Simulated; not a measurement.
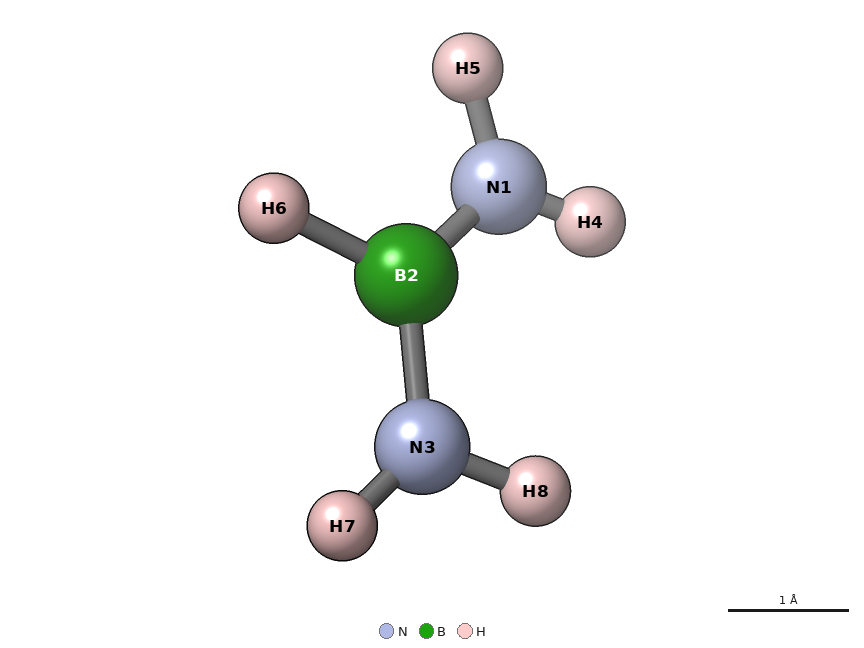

The picture comes from a calculation with the program.

Orthographic view. Distant atoms are faded towards the background colour. Geometry: atoms displaced at random (about 0.1 Å) from a stationary point of GFN2-xTB.

Write a MOL file (V2000) with the atoms in numerical order, bonds sorted by atom number with the orders drawn, and coordinates in the frame of the picture: x right, y up, z towards the viewer, origin at the mean position.

```
BH5N2
                    3D

  8  7  0  0  0  0  0  0  0  0999 V2000
    0.4800    0.9800   -0.5500 N   0  0  0  0  0  0  0  0  0  0  0  0
   -0.3000    0.2300    0.1500 B   0  0  0  0  0  0  0  0  0  0  0  0
   -0.1700   -1.2100    0.3900 N   0  0  0  0  0  0  0  0  0  0  0  0
    1.2400    0.6800   -0.7500 H   0  0  0  0  0  0  0  0  0  0  0  0
    0.2200    1.9700   -0.6000 H   0  0  0  0  0  0  0  0  0  0  0  0
   -1.4100    0.7900    0.4900 H   0  0  0  0  0  0  0  0  0  0  0  0
   -0.8400   -1.8700    0.7400 H   0  0  0  0  0  0  0  0  0  0  0  0
    0.7800   -1.5800    0.1300 H   0  0  0  0  0  0  0  0  0  0  0  0
  1  2  1  0
  1  4  1  0
  1  5  1  0
  2  3  1  0
  2  6  1  0
  3  7  1  0
  3  8  1  0
M  END
```

Time and hardware: the CCSD(T)/def2-TZVPP run behind this (8 atoms in its input) took 74 s of wall time on 4 threads (processor not recorded). The program was a development build.
